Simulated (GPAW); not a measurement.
# Ga2STe monolayer in an electric field

How does Ga2STe monolayer screen a perpendicular field?

Calculated with GPAW 26.7.0; GPAW, PAW setups; layer in a repeated cell with vacuum, relaxation of atoms and in-plane cell, in the first sound run; inputs show where later runs differ.

**1. The structure**

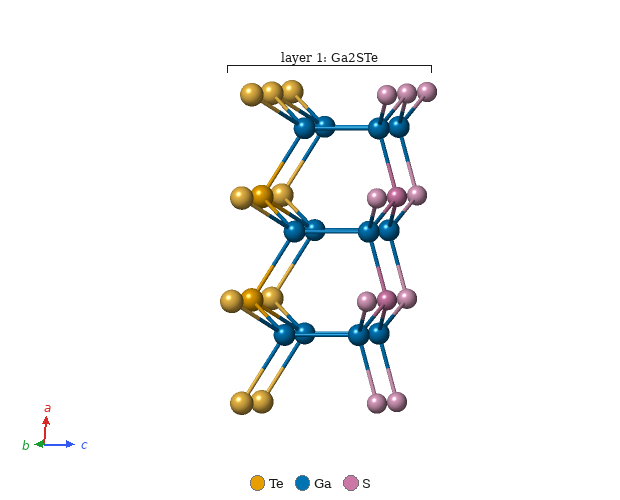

Start, viewed from the side, with the c axis across the page; tellurium orange, gallium blue, sulfur pink. 2×1×1 cells are drawn. Some periodic images of atoms are drawn too.

The cell holds 4 atoms: 1 Te, 2 Ga and 1 S. Its edges and angles: a = 3.845 Å, b = 3.845 Å, c = 20.451 Å, α = 90.0°, β = 90.0°, γ = 120.0°. Vacuum lies along c.

**2. Relaxing the atoms**

Forces are removed first; all later runs use this geometry.

File run.py:

```python
import json
import numpy as np
from ase import Atoms
from ase.filters import FrechetCellFilter
from ase.optimize import BFGS
from gpaw import GPAW, PW

slab = Atoms(
    ['Te', 'Ga', 'Ga', 'S'],
    positions=[
        [-0.00000, 2.22014, 8.00000],
        [0.00000, 0.00000, 9.40992],
        [0.00000, 0.00000, 11.84992],
        [-0.00000, 2.22014, 12.45072]],
    cell=[[3.8454, 0.0, 0.0], [-1.9227, 3.33021, 0.0], [0.0, 0.0, 20.4507]],
    pbc=[True, True, True])

slab.calc = GPAW(mode=PW(600), xc='PBE', kpts={'size': (9, 9, 1), 'gamma': True},
                 occupations={'name': 'fermi-dirac', 'width': 0.05}, nbands='200%',
                 convergence={'density': 1e-05}, maxiter=200,
                 symmetry={'tolerance': 1e-3}, txt='slab.txt')
result = {}
# The in-plane cell is free; stress needs a cell that repeats along all three vectors
path = []
opt = BFGS(FrechetCellFilter(slab, mask=[1, 1, 0, 0, 0, 1]), maxstep=0.2)
opt.attach(lambda: path.append((slab.get_potential_energy(), slab.positions.tolist(), slab.get_forces().tolist())))
result['relaxed'] = bool(opt.run(fmax=0.02, steps=45))
result['path'] = path
result['cell'] = slab.cell.tolist()
print('in-plane lattice', slab.cell.cellpar().round(4)[[0, 1, 5]])
energy = slab.get_potential_energy()
fermi = slab.calc.get_fermi_level()
v = slab.calc.get_electrostatic_potential().mean((0, 1)) - fermi
n = slab.calc.get_pseudo_density().mean((0, 1))
L = slab.cell[2, 2]
z = np.arange(len(v)) * L / len(v)
low, high = slab.positions[:, 2].min(), slab.positions[:, 2].max()
below, above = np.interp([low - 5.8, high + 5.8], z, v)
slopes = [np.interp(x, z, np.gradient(v, z)) for x in (low - 5.8, high + 5.8)]
eps = np.array([[slab.calc.get_eigenvalues(k, s) for k in range(len(slab.calc.get_ibz_k_points()))]
                for s in range(slab.calc.get_number_of_spins())]) - fermi
top, bottom = eps[eps < 0].max(), eps[eps > 0].min()
dipole = slab.get_dipole_moment()[2]
print(f'energy {energy:.4f} eV, Fermi level {fermi:.4f} eV, dipole {dipole:.5f} e A')
print(f'potential 5.8 A off the faces, from the Fermi level: lower {below:.4f} eV, upper {above:.4f} eV')
print(f'slope of the potential there: lower {slopes[0]:.5f}, upper {slopes[1]:.5f} eV/A')
print(f'nearest levels on the mesh: {top:.4f} and {bottom:.4f} eV')
print('magnetic moment', round(slab.get_magnetic_moment(), 3))
result.update(energy=energy, fermi=fermi, dipole=dipole, below=below, above=above, slopes=slopes, edges=[top, bottom],
              z=z.tolist(), v=v.tolist(), n=n.tolist(), positions=slab.positions.tolist(),
              forces=slab.get_forces(apply_constraint=False).tolist(), moments=slab.get_magnetic_moments().tolist())
json.dump(result, open('result.json', 'w'))
```

Run with:

```console
> OMP_NUM_THREADS=1 OPENBLAS_NUM_THREADS=1 python run.py
```

What it wrote:

```text
Step          Energy          fmax
BFGS:    0      -14.442941        1.915360
BFGS:    1      -14.560099        1.697413
BFGS:    2      -14.836223        0.883016
BFGS:    3      -14.852684        0.590770
BFGS:    4      -14.871499        0.303238
BFGS:    5      -14.877030        0.344986
BFGS:    6      -14.881985        0.317505
BFGS:    7      -14.887488        0.223408
BFGS:    8      -14.891420        0.134869
BFGS:    9      -14.893207        0.129425
BFGS:   10      -14.894323        0.109034
BFGS:   11      -14.895631        0.122683
BFGS:   12      -14.896970        0.113710
BFGS:   13      -14.897612        0.049008
BFGS:   14      -14.897727        0.007777
in-plane lattice [  3.8997   3.8997 120.    ]
energy -14.8977 eV, Fermi level -1.0721 eV, dipole -0.07135 e A
potential 5.8 A off the faces, from the Fermi level: lower 4.6498 eV, upper 4.8415 eV
slope of the potential there: lower -0.04746, upper -0.04764 eV/A
nearest levels on the mesh: -0.4850 and 0.4496 eV
magnetic moment 0.0
```

Run time: 9.7 min. Hardware: 1 thread of Arm Neoverse V1, shared host; peak memory 0.47 GiB.

Numbers from this step:

| Property | Result |
| --- | --- |
| dipole along the normal | -0.07135 e·Å |
| levels nearest the Fermi level on the mesh | -0.4850, 0.4496 eV from the Fermi level |

Table of electrostatic potential energy of an electron (without an applied field's), less the Fermi level, planar mean by z:

```csv
z (Å),"electrostatic potential energy of an electron (without an applied field's), less the Fermi level, planar mean (eV)"
0,4.75
2,4.66
4,4.56
6,4.21
8,-16.7
10,-0.407
12,-9.32
14,4.28
16,4.96
18,4.87
20,4.77
```

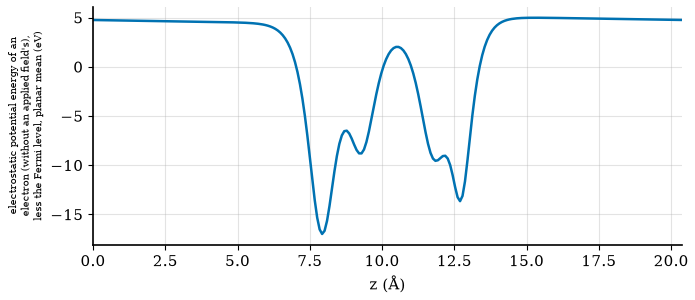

Electrostatic potential energy of an electron (without an applied field's), less the Fermi level, planar mean, plotted against z.

The pseudo valence density, planar mean oscillates, so the rows of the table below give means over windows of 1.28 Å about each position, cut where the curve ends. Its maxima inside the range that stand out by 2 % of the span (Å: e/Å³): 7.3: 0.245, 8.5: 0.349, 9.9: 0.143, 11.2: 0.149, 12.4: 0.394. Its minima: 7.8: 0.109, 9.4: 0.0400, 10.6: 0.0907, 11.8: 0.0770.

Table of pseudo valence density, planar mean by z; means over each step:

```
z (Å)  pseudo valence density, planar mean (e/Å³)
 3.20                                      7.5e-6
 4.48                                      2.6e-4
 5.76                                     0.00966
 7.04                                       0.151
 8.32                                       0.241
 9.60                                       0.111
10.88                                       0.113
12.16                                       0.255
13.44                                       0.180
14.72                                     0.00827
16.00                                      1.7e-4
17.28                                      4.3e-6
```

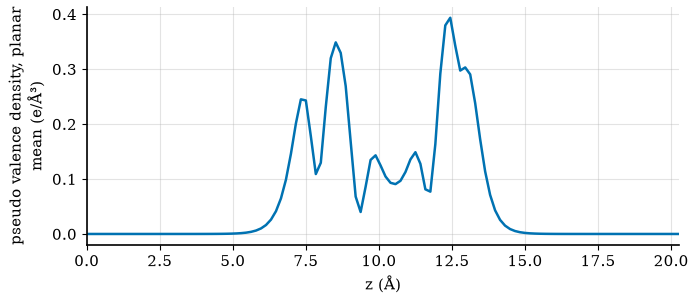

Pseudo valence density, planar mean against z.

The relaxation lowered the energy of the cell by 0.455 eV (energies extrapolated to zero smearing; the optimiser's log prints free energies). The largest force left on a free atom is 0.0078 eV/Å.

**3. The slab's potential**

The work function is the vacuum plateau of the electrostatic potential less the Fermi level; a dipole layer lets the two faces have plateaus of their own.

This step: GPAW, PAW setups; slab in vacuum (GPAW 26.7.0).

The cell differs from the one that the last finished run ended in (c 20.451 → 20.820 Å).

Changes to run.py since step 2:

```diff
@@ -3,4 +3,2 @@
 from ase import Atoms
-from ase.filters import FrechetCellFilter
-from ase.optimize import BFGS
 from gpaw import GPAW, PW
@@ -10,22 +8,15 @@
     positions=[
-        [-0.00000, 2.22014, 8.00000],
-        [0.00000, 0.00000, 9.40992],
-        [0.00000, 0.00000, 11.84992],
-        [-0.00000, 2.22014, 12.45072]],
-    cell=[[3.8454, 0.0, 0.0], [-1.9227, 3.33021, 0.0], [0.0, 0.0, 20.4507]],
-    pbc=[True, True, True])
+        [-0.00000, 2.25149, 8.00000],
+        [0.00000, -0.00000, 9.37638],
+        [0.00000, 0.00000, 11.85089],
+        [-0.00000, 2.25149, 12.81958]],
+    cell=[[3.8997, -0.0, 0.0], [-1.94985, 3.37723, 0.0], [0.0, 0.0, 20.8196]],
+    pbc=[True, True, False])
 
-slab.calc = GPAW(mode=PW(600), xc='PBE', kpts={'size': (9, 9, 1), 'gamma': True},
+slab.calc = GPAW(mode=PW(400), xc='PBE', kpts={'size': (9, 9, 1), 'gamma': True},
                  occupations={'name': 'fermi-dirac', 'width': 0.05}, nbands='200%',
                  convergence={'density': 1e-05}, maxiter=200,
+                 poissonsolver={'dipolelayer': 'xy'},
                  symmetry={'tolerance': 1e-3}, txt='slab.txt')
 result = {}
-# The in-plane cell is free; stress needs a cell that repeats along all three vectors
-path = []
-opt = BFGS(FrechetCellFilter(slab, mask=[1, 1, 0, 0, 0, 1]), maxstep=0.2)
-opt.attach(lambda: path.append((slab.get_potential_energy(), slab.positions.tolist(), slab.get_forces().tolist())))
-result['relaxed'] = bool(opt.run(fmax=0.02, steps=45))
-result['path'] = path
-result['cell'] = slab.cell.tolist()
-print('in-plane lattice', slab.cell.cellpar().round(4)[[0, 1, 5]])
 energy = slab.get_potential_energy()
```

What it wrote:

```text
energy -14.8746 eV, Fermi level -1.1445 eV, dipole -0.04767 e A
potential 5.8 A off the faces, from the Fermi level: lower 4.4330 eV, upper 5.0797 eV
slope of the potential there: lower 0.00009, upper -0.00010 eV/A
nearest levels on the mesh: -0.4902 and 0.4548 eV
magnetic moment 0.0
```

It took 27 s on 1 thread; peak memory 0.2 GiB.

This step gave:

```
dipole along the normal                    : -0.04767 e·Å
levels nearest the Fermi level on the mesh : -0.4902, 0.4548 eV from the Fermi level
upper work function                        : 5.080 eV
lower work function                        : 4.433 eV
upper ionisation energy                    : 5.570 eV
```

Electrostatic potential energy of an electron (without an applied field's), less the Fermi level, planar mean against z:

```
z (Å)  electrostatic potential energy of an electron (without an applied field's), less the Fermi level, planar mean (eV)
    0                                                                                                                4.76
    1                                                                                                                4.43
    2                                                                                                                4.43
    3                                                                                                                4.43
    4                                                                                                                4.43
    5                                                                                                                4.42
    6                                                                                                                4.23
    7                                                                                                                1.14
    8                                                                                                               -16.9
    9                                                                                                               -7.12
   10                                                                                                               -1.31
   11                                                                                                               0.698
   12                                                                                                               -9.51
   13                                                                                                               -10.4
   14                                                                                                                4.08
   15                                                                                                                5.03
   16                                                                                                                5.08
   17                                                                                                                5.08
   18                                                                                                                5.08
   19                                                                                                                5.08
   20                                                                                                                5.08
```

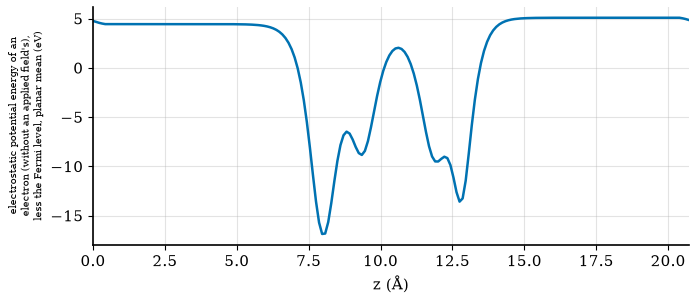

Electrostatic potential energy of an electron (without an applied field's), less the Fermi level, planar mean, plotted against z.

The pseudo valence density, planar mean oscillates, so the rows of the table below give means over windows of 1.27 Å about each position, cut where the curve ends. Its maxima inside the range that stand out by 2 % of the span (Å: e/Å³): 7.4: 0.248, 8.7: 0.341, 10.0: 0.142, 11.3: 0.146, 12.5: 0.392. Its minima: 8.1: 0.121, 9.3: 0.0474, 10.6: 0.0906, 11.7: 0.0787.

Pseudo valence density, planar mean against z; means over each step:

```
z (Å)  pseudo valence density, planar mean (e/Å³)
 3.17                                      5.8e-6
 4.45                                      1.9e-4
 5.71                                     0.00674
 6.98                                       0.132
 8.26                                       0.236
 9.53                                       0.127
10.79                                       0.112
12.06                                       0.226
13.33                                       0.221
14.61                                      0.0152
15.88                                      3.2e-4
17.15                                      7.7e-6
```

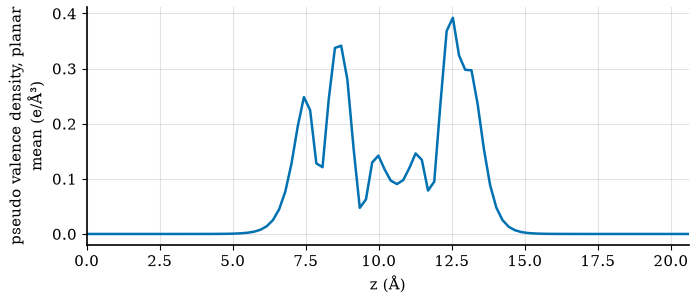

Pseudo valence density, planar mean against z.

The layer is gapped, so the Fermi level lies somewhere inside the gap, set by smearing and numerics, and these work functions are no property of the material; the band edges below the vacuum level are. The potential is flat to 1.0e-4 eV/Å where it is read, so the vacuum is wide enough.

**4. Field on**

A uniform field along the normal polarises the slab; the atoms stay fixed, so this is the electronic response alone.

Changes to run.py since step 3:

```diff
@@ -4,2 +4,3 @@
 from gpaw import GPAW, PW
+from gpaw.external import ConstantElectricField
 
@@ -19,2 +20,3 @@
                  poissonsolver={'dipolelayer': 'xy'},
+                 external=ConstantElectricField(-0.2, [0, 0, 1]),
                  symmetry={'tolerance': 1e-3}, txt='slab.txt')
```

What it wrote:

```text
energy -14.8940 eV, Fermi level -1.1106 eV, dipole -0.14719 e A
potential 5.8 A off the faces, from the Fermi level: lower 3.6990 eV, upper 5.7213 eV
slope of the potential there: lower 0.00010, upper -0.00009 eV/A
nearest levels on the mesh: -0.4708 and 0.4354 eV
magnetic moment 0.0
```

The job ended after 74 s (1 thread; peak memory 0.29 GiB).

This step gave:

| Property | Result |
| --- | --- |
| dipole along the normal | -0.1472 e·Å |
| levels nearest the Fermi level on the mesh | -0.4708, 0.4354 eV from the Fermi level |
| potential below the slab, the applied field's own ramp left out | 3.699 eV from the Fermi level |
| potential above the slab, the applied field's own ramp left out | 5.721 eV from the Fermi level |

The electrostatic potential energy of an electron (without an applied field's), less the Fermi level, planar mean oscillates, so the rows of the table below give means over windows of 2 Å about each position, cut where the curve ends. Its maxima inside the range that stand out by 2 % of the span (Å: eV): 8.8: -6.79, 10.6: 2.06, 12.2: -8.71, 17.5: 5.72. Its minima: 8.0: -17.3, 9.3: -9.05, 11.9: -9.25, 12.7: -13.2.

Electrostatic potential energy of an electron (without an applied field's), less the Fermi level, planar mean against z; means over each step:

| z (Å) | electrostatic potential energy of an electron (without an applied field's), less the Fermi level, planar mean (eV) |
| --- | --- |
| 0 | 3.89 |
| 2 | 3.70 |
| 4 | 3.70 |
| 6 | 3.13 |
| 8 | -9.58 |
| 10 | -2.74 |
| 12 | -7.69 |
| 14 | 2.56 |
| 16 | 5.71 |
| 18 | 5.72 |
| 20 | 5.66 |

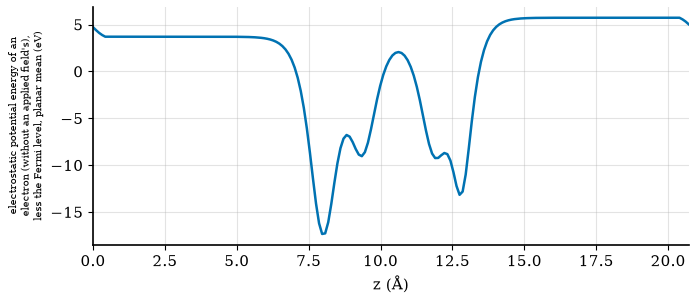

Electrostatic potential energy of an electron (without an applied field's), less the Fermi level, planar mean, plotted against z.

The dipole is now -0.147 e Å, against -0.048 in the run without a field.

**5. Field on**

Changes to run.py since step 4:

```diff
@@ -20,3 +20,3 @@
                  poissonsolver={'dipolelayer': 'xy'},
-                 external=ConstantElectricField(-0.2, [0, 0, 1]),
+                 external=ConstantElectricField(-0.1, [0, 0, 1]),
                  symmetry={'tolerance': 1e-3}, txt='slab.txt')
```

What it wrote:

```text
energy -14.8818 eV, Fermi level -1.1271 eV, dipole -0.09713 e A
potential 5.8 A off the faces, from the Fermi level: lower 4.0652 eV, upper 5.3997 eV
slope of the potential there: lower 0.00010, upper -0.00010 eV/A
nearest levels on the mesh: -0.4805 and 0.4452 eV
magnetic moment 0.0
```

Run time: 74 s. Hardware: 1 thread; peak memory 0.29 GiB.

This step gave:

```
dipole along the normal                                         : -0.09713 e·Å
levels nearest the Fermi level on the mesh                      : -0.4805, 0.4452 eV from the Fermi level
potential below the slab, the applied field's own ramp left out : 4.065 eV from the Fermi level
potential above the slab, the applied field's own ramp left out : 5.400 eV from the Fermi level
```

Electrostatic potential energy of an electron (without an applied field's), less the Fermi level, planar mean against z:

```
z (Å)  electrostatic potential energy of an electron (without an applied field's), less the Fermi level, planar mean (eV)
    0                                                                                                                4.73
    1                                                                                                                4.07
    2                                                                                                                4.07
    3                                                                                                                4.07
    4                                                                                                                4.06
    5                                                                                                                4.05
    6                                                                                                                3.87
    7                                                                                                               0.816
    8                                                                                                               -17.1
    9                                                                                                               -7.25
   10                                                                                                               -1.35
   11                                                                                                               0.749
   12                                                                                                               -9.37
   13                                                                                                               -10.2
   14                                                                                                                4.38
   15                                                                                                                5.35
   16                                                                                                                5.40
   17                                                                                                                5.40
   18                                                                                                                5.40
   19                                                                                                                5.40
   20                                                                                                                5.40
```

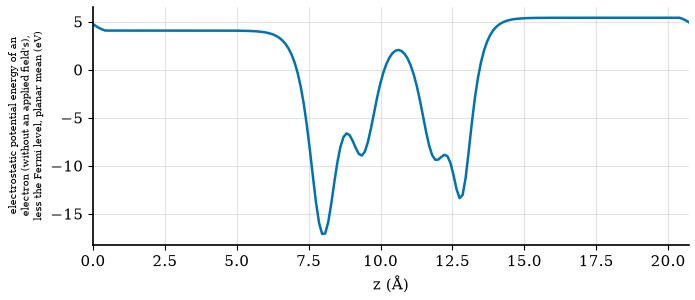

Electrostatic potential energy of an electron (without an applied field's), less the Fermi level, planar mean against z.

The dipole is now -0.0971 e Å, against -0.048 in the run without a field.

**6. In a field**

Changes to run.py since step 5:

```diff
@@ -20,3 +20,3 @@
                  poissonsolver={'dipolelayer': 'xy'},
-                 external=ConstantElectricField(-0.1, [0, 0, 1]),
+                 external=ConstantElectricField(-0.05, [0, 0, 1]),
                  symmetry={'tolerance': 1e-3}, txt='slab.txt')
```

What it wrote:

```text
energy -14.8776 eV, Fermi level -1.1356 eV, dipole -0.07209 e A
potential 5.8 A off the faces, from the Fermi level: lower 4.2489 eV, upper 5.2394 eV
slope of the potential there: lower 0.00009, upper -0.00010 eV/A
nearest levels on the mesh: -0.4853 and 0.4500 eV
magnetic moment 0.0
```

The job ended after 73 s (1 thread; peak memory 0.29 GiB).

[end of part 1 of 2]

[Logs are printed without paths, hosts, clocks, repeated set-up lines and the standing remarks that a program may print on its own settings, such as how far it seeks lower states.]

[Hosts, paths, dates, database ids (printed as entryN), source tags and the programs' standing remarks are cut or masked in the printed files.]
